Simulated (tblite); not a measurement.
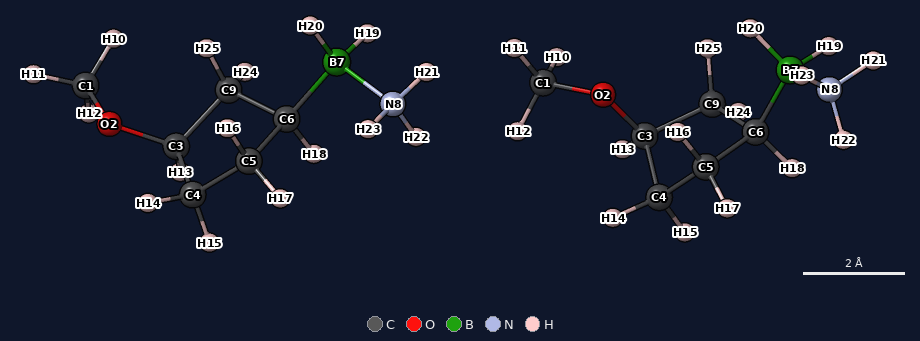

Two geometries of C₆H₁₆BNO, drawn at one scale. One is the start of a relaxation, the other its converged end. Style: ball-and-stick. Shown at a tilt.

All numbers below come from GFN2-xTB geometry optimisation, gas phase in tblite 0.8.0. 

> Which geometry has the lower energy?

The left one is the relaxed one. The energy falls by 1.031 eV in 178 geometry steps. H12 moves most after the best rigid fit: 1.71 Å. By element the largest moves are H 1.71 Å, O 0.97 Å, C 0.76 Å, N 0.65 Å, B 0.21 Å. Near-neighbour distances that change, for instance: B7–N8 1.515 → 1.653 Å, C9–H25 1.136 → 1.091 Å, C3–C9 1.496 → 1.541 Å, C6–B7 1.585 → 1.629 Å. Bond angles that change, for instance: C6–B7–N8 113.1° → 105.0°, C3–C4–H15 103.7° → 110.1°, B7–C6–C9 107.1° → 113.4°. Groups turn about O2–C3 by about 55°, B7–N8 by about 40°. The run took 1.1 s on 1 thread of Arm Neoverse V2 (shared host).
